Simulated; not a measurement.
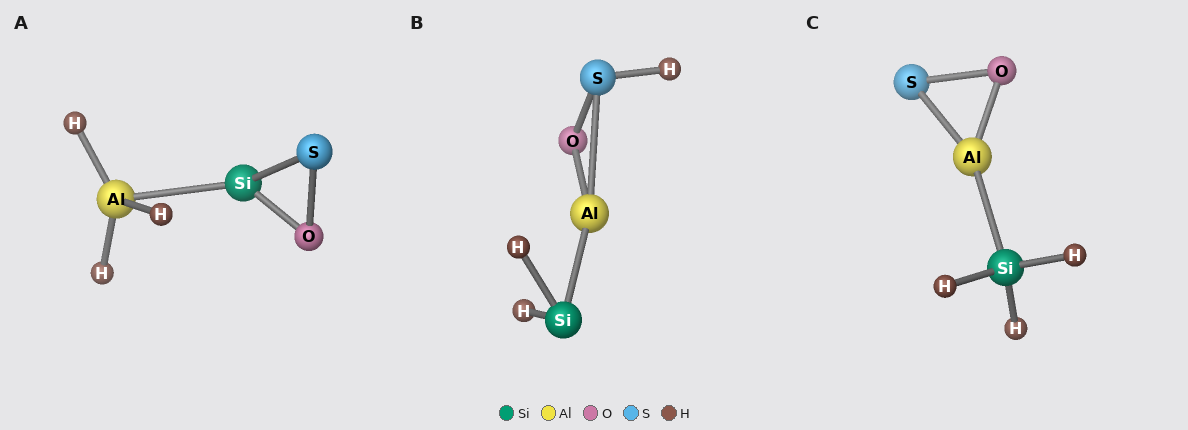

3 stationary structures of one formula. Geometries: PBE0-D4/def2-TZVP. Electronic energies: RHF-CCSD(T) (frozen core)/def2-TZVPP, without zero-point energy. No frequency run is at hand to confirm each as a minimum. Each is one conformer, not always the lowest.

Which structure is the most stable?

C is lowest; B lies 0.929 eV above it (C1), A lies 1.239 eV above it (C1).

Run times: 3 timed runs behind this (CCSD(T)/def2-TZVPP; inputs of 7 atoms) took 18 to 21 s of wall time each, on 2 threads of Intel Xeon 6975P-C. The hosts were shared, and the program was a development build.
